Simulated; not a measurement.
# Electrostatic potential of S/Co(0001)

A slab of S/Co(0001) between vacuum on both sides (PBE, 6 × 6 k-points in the plane). The curve is the electrostatic potential energy of an electron, averaged over planes parallel to the surface; zero is the Fermi level.

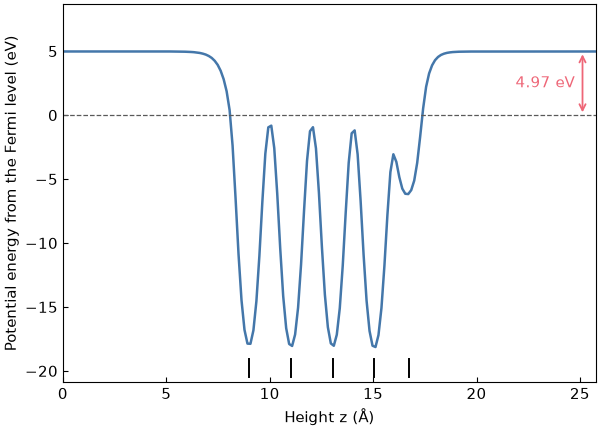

Away from the slab the potential is flat, and its height above the Fermi level is the work function: 4.97 eV on the upper face and 4.98 eV on the lower one. The ticks at the foot mark the five atomic layers, the adsorbate among them, 7.7 Å from the first to the last. There is one S atom to 10.9 Å² of surface. S sits on the upper face alone, in fcc hollows; whether it would rather sit elsewhere isn't told here. The lower face is bare. Near the atoms the curve depends on how their cores are smoothed; only its flat parts count here. With so few layers the work function can still change by about a tenth of an eV as the slab grows.

Unless a measurement is named, the values are calculated.

Run time: 12 min on 4 threads of Arm Neoverse V1, shared host (relaxation of atoms and DOS, PBE, spin-polarised, Co8S, 18 atoms, k-mesh 6×6×1, cutoff 420 eV).
